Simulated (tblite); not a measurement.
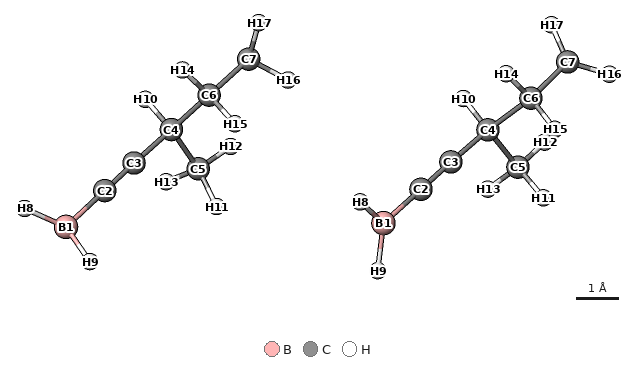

Two geometries of C6H10B (multiplicity 2), drawn at one scale. One is the start of a relaxation, the other its converged end. Style: ball-and-stick. Shown from a free direction.

Method: tblite 0.8.0, GFN2-xTB geometry optimisation, gas phase. 

Q: Which one is relaxed?

A: The right one is the relaxed one. Over 179 geometry steps the energy falls by 88.5 kJ/mol. The atom that moves furthest after the best rigid fit is H17 (1.11 Å). Largest moves by element: H 1.11 Å, C 0.20 Å, B 0.10 Å. Near-neighbour distances that change, for instance: C4–C6 1.488 → 1.571 Å, B1–C2 1.552 → 1.491 Å, C3–C4 1.492 → 1.444 Å, C4–C5 1.485 → 1.529 Å. Among the angles between lasting bonds that change: C6–C7–H17 106.6° → 120.0°, H16–C7–H17 107.2° → 118.2°, C6–C7–H16 113.0° → 121.3°. The run took 0.84 s on 1 thread of Arm Neoverse V2, with other jobs on the host.
